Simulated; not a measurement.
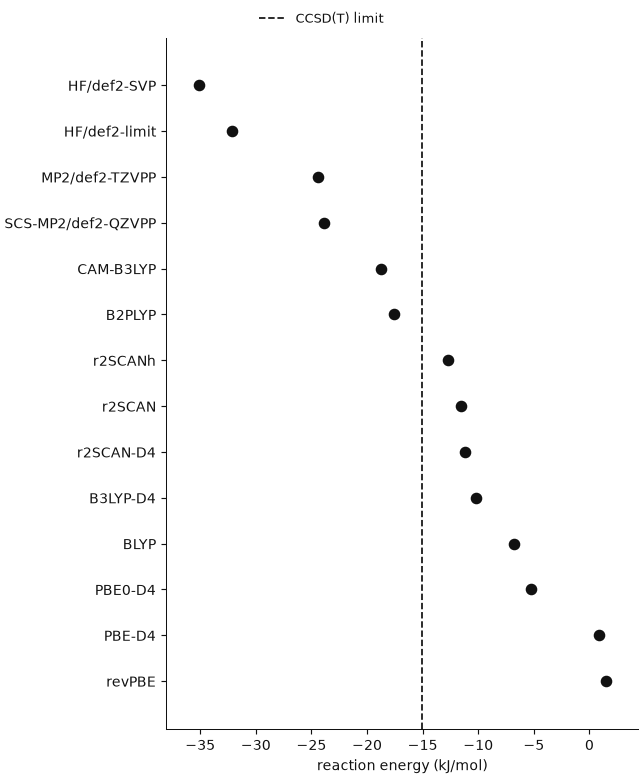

Electronic reaction energy of GeSiH₅OF ([OH][GeH]([F])[SiH3]) + NH₃ (N) → GeNH₄OF ([NH2][GeH]([OH])[F]) + SiH₄ ([SiH4]) (SMILES in brackets) at several levels (functionals in def2-TZVPP unless a basis is named), isolated molecules at PBE0-D4 triple-zeta geometries, minima by their frequencies, no zero-point or thermal terms. The line is frozen-core CCSD(T) at the basis limit (MP2 extrapolated from triple and quadruple zeta, plus CCSD(T) less MP2 in a smaller set). B2PLYP holds a correlation term that converges slowly with the basis, so part of the distance to the limit is basis error. No dispersion term is added to CAM-B3LYP, B2PLYP, r2SCANh, r2SCAN, BLYP and revPBE. The distance of HF/def2-SVP, MP2/def2-TZVPP and SCS-MP2/def2-QZVPP to the limit includes basis error. The limit lies 4.9 kJ/mol from CCSD(T)/def2-TZVPP, so the line itself is uncertain by a part of that.

Question: Which level comes closest to the line (CCSD(T) limit), and which misses most?

Answer: Closest r2SCANh (−12.7 kJ/mol), against −15.0 kJ/mol; farthest HF/def2-SVP (−35.1 kJ/mol).

Question: Give the values.

Answer:
```csv
level,kJ/mol,less CCSD(T) limit
HF/def2-SVP,−35.1,−20.1
HF/def2-limit,−32.1,−17.1
MP2/def2-TZVPP,−24.4,−9.4
SCS-MP2/def2-QZVPP,−23.9,−8.9
CAM-B3LYP,−18.7,−3.7
B2PLYP,−17.6,−2.6
r2SCANh,−12.7,2.3
r2SCAN,−11.5,3.5
r2SCAN-D4,−11.2,3.8
B3LYP-D4,−10.2,4.9
BLYP,−6.8,8.2
PBE0-D4,−5.2,9.8
PBE-D4,0.8,15.8
revPBE,1.5,16.5
CCSD(T) limit,−15.0,0.0
```

Note: no scalar relativity up to krypton; outer-core shells are correlated without core-valence functions, which makes the correlated values less sure.
